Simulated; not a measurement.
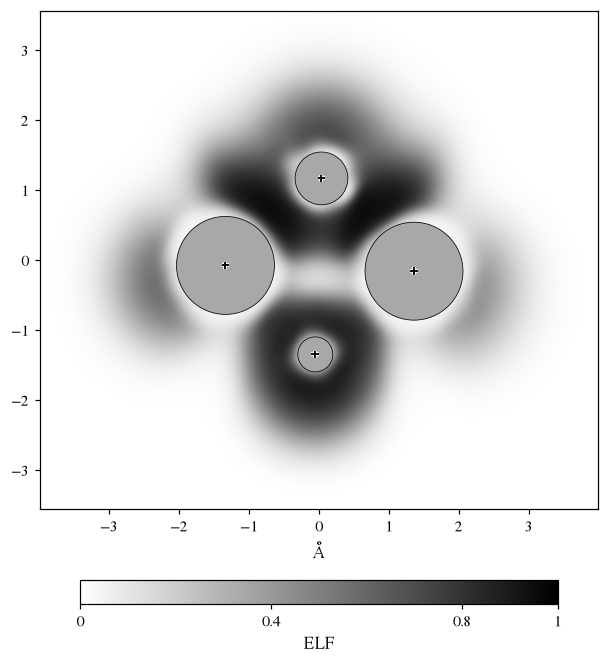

The electron localisation function on a plane through atoms (crosses mark nuclei in the plane; grey discs cover the cores).

All numbers below come from isolated molecule in a Gaussian basis; Kohn-Sham density functional theory, functional PBE0.

Candidates:
A. CH$_{2}$OSi$_{2}$ (charge −1, doublet)
B. CH$_{5}$F$_{2}$Si$_{2}$ (charge +1)
C. CH$_{3}$ClCuSn (charge +1)

Question: Which system is this?

Answer: Candidate B: CH$_{5}$F$_{2}$Si$_{2}$ on the plane of atoms C1, Si4 and F3, which holds C, F and Si. C–Si (1.85 Å): the ELF peaks at about 0.95 between the atoms: a shared electron pair. Si–F (1.81 Å): the ELF peaks at about 0.85 in the valence shell of F, 0.6 Å from its nucleus, and is about 0.55 at the midpoint.

Cost: 3 timed runs behind this (inputs of 6 to 10 atoms) needed 5.1 to 15 s of wall time each, on 2 threads of various Intel Xeon processors. The hosts were shared, and the program was a development build.
